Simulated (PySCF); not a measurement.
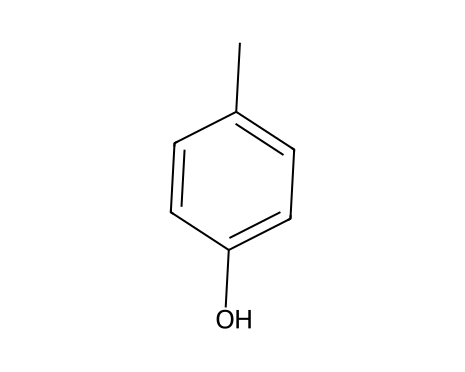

The drawing above gives the connectivity. The computed structure is the end point of a PBE0-D3(BJ)/def2-SVP optimisation. No frequency run is at hand to confirm it as a minimum.

Describe the 3D structure.

It has 16 atoms: 7 carbon, 8 hydrogen and 1 oxygen (C7H8O). Its SMILES string is `Cc1ccc(O)cc1`. Independent rings (smallest set): 1 of 6 members, 1 of them aromatic. Among its groups: phenol. Coordination: 1 C tetrahedral; 6 C trigonal planar; 1 O bent.

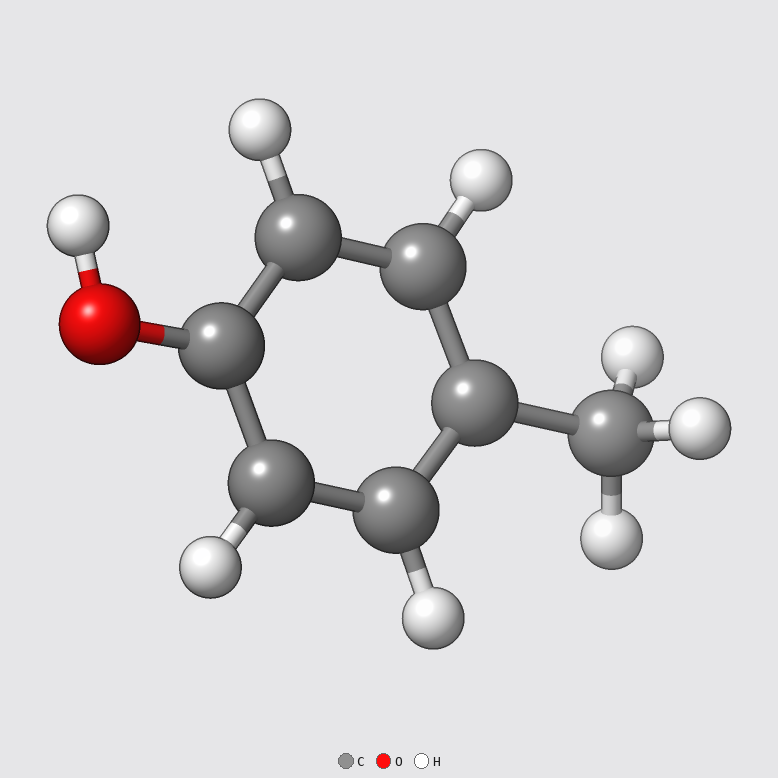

The PBE0-D3(BJ)/def2-SVP geometry optimisation behind this (16 atoms in its input) took 36 s of wall time on one thread (processor not recorded).
